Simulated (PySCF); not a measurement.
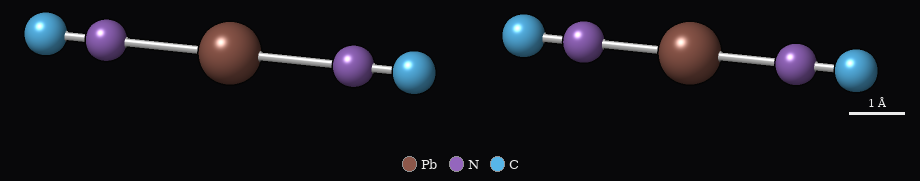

Two geometries of PbC$_{2}$N$_{2}$ (charge +2), drawn at one scale. One is the start of a relaxation, the other its converged end. A ball-and-stick model, seen at a tilt.

Level of theory: RKS PBE, Pb def2-SVP with ECP60, N def2-SVP, C def2-SVP; non-relativistic Hamiltonian with scalar-relativistic core potentials; density fitting (PySCF). Set-up: symmetry kept (D∞h).

### Which geometry has the lower energy?

The left one is the relaxed one. The largest moves after the best rigid fit, 0.35 Å, are those of C atoms. By element the largest moves are C 0.35 Å, N 0.34 Å. Pb stays in place. Among the contacts that change: N–Pb 2.083 → 2.425 Å, C–N 1.180 → 1.189 Å. After 5 geometry steps the energy has fallen by 0.768 eV. Largest force component: 2.8 eV/Å at the start, 0.0035 eV/Å at the end. The run took 17 s on 2 threads of Arm Neoverse V2, on a shared host, peak memory 0.49 GiB.
